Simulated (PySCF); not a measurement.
## Electronic structure of C4H10BFO2 (SMILES CC(C)(C)OB(O)F) in real space

```xyz
18

C    -0.6754   -0.8573   -1.1701
C    -0.3674   -0.1078    0.1272
C    -0.8867    1.3290    0.0546
C    -0.9835   -0.8372    1.3240
O     1.0497   -0.1045    0.3661
B     2.0102    0.4207   -0.4019
O     3.3040    0.3484   -0.0421
F     1.7583    1.0440   -1.5642
H    -1.7501   -0.9090   -1.3209
H    -0.2237   -0.3463   -2.0158
H    -0.2762   -1.8677   -1.1201
H    -1.9671    1.3268   -0.0605
H    -0.4421    1.8473   -0.7904
H    -0.6287    1.8637    0.9657
H    -2.0630   -0.8840    1.2173
H    -0.5881   -1.8472    1.3869
H    -0.7397   -0.3136    2.2444
H     3.4608   -0.0990    0.7880
```

Geometry: GFN2-xTB.

The calculation used PySCF, PBE0/pcSseg-1, SCF density, gas phase, non-relativistic.

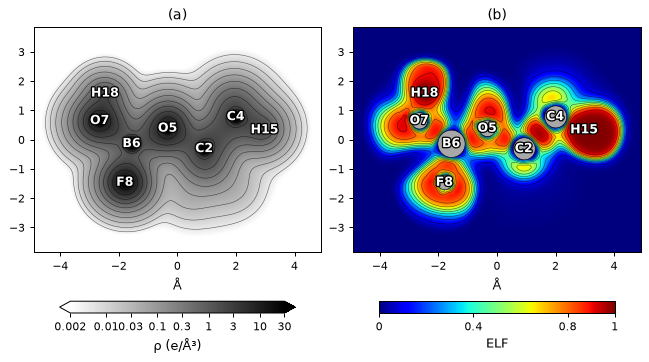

Figure 1. (a) electron density; (b) ELF on the plane of atoms O5, B6 and O7. Grey discs cover the atomic cores in the ELF map.

Q: What does the map show?

A:
- The section cuts through C, O, B, F and H sites.
- B–O (1.34 Å): ρ is about 2.2 e/Å³ halfway; the ELF peaks at about 0.90 between the atoms: a short, strongly polar bond.
- B–F (1.34 Å): ρ is about 2.1 e/Å³ halfway; the ELF peaks at about 0.85 between the atoms; a polar covalent bond.
- C–O (1.44 Å): ρ is about 1.9 e/Å³ halfway, with its minimum of 1.6 e/Å³ about 0.5 Å from C; the ELF peaks at about 0.90 between the atoms; a shared but strongly polarised pair.
- C–C (1.53 Å): ρ at the midpoint is about 1.7 e/Å³; the ELF peaks at about 0.95 between the atoms (a covalent bond).
- O–H (0.96 Å): ρ at the midpoint is about 3.8 e/Å³; the ELF climbs to about 1 towards the hydrogen, as it does in any bond to H (a covalent bond by its length).
- The ELF also peaks beside F8, O7 and O5, away from the bonds: lone-pair regions.

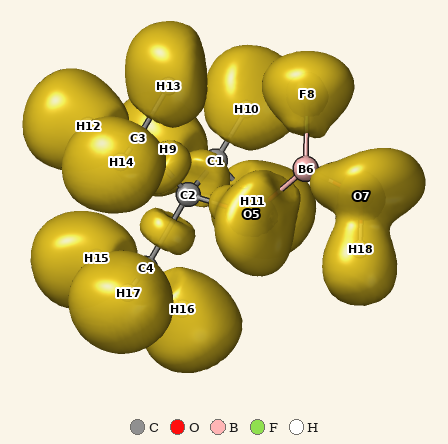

Figure 2. Isosurface of the ELF at 0.75 (yellow), seen at an oblique angle. Core shells and regions of very low density are left out.

Q: Identify the bonds, lone pairs and shells in this picture.

A: At this value the surface marks out three regions between bonded C–C atoms (shared pairs), nine regions around hydrogen nuclei, one region on F in which the atom's valence shell and bonds are merged, one region on O in which the atom's valence shell and bonds are merged and one joined region spread over several atoms (H, O), in which their bonds and any lone pairs are merged.

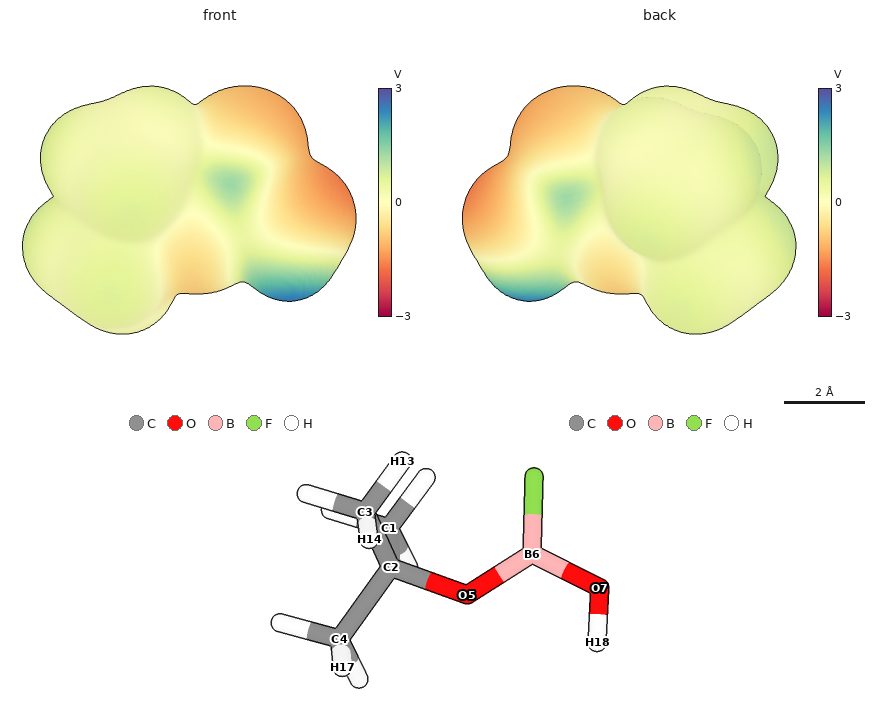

Figure 3. The electrostatic potential painted on the density surface at 0.002 e/bohr³, seen from the front and from behind; the colour scale runs from red (negative) to blue (positive). The bare structure is drawn below in the same view.

Q: Where is the surface potential most negative and most positive?

A: The most negative region (about −1.6 V, or −37 kcal/mol for a unit charge) lies over O7, the most positive (about +2.4 V, or +55 kcal/mol for a unit charge) over H18. O7 is a likely acceptor of a hydrogen bond.

Q: How polar is the molecule by this calculation?

A: Its dipole moment is 2.64 D.

Cost: the PBE0/pcSseg-1 NMR shielding run behind this (18 atoms in its input) needed 57 s of wall time on one thread of Intel Xeon at 2.7 GHz, with a peak memory of 0.83 GiB. The host was shared with other jobs, which can slow a run.
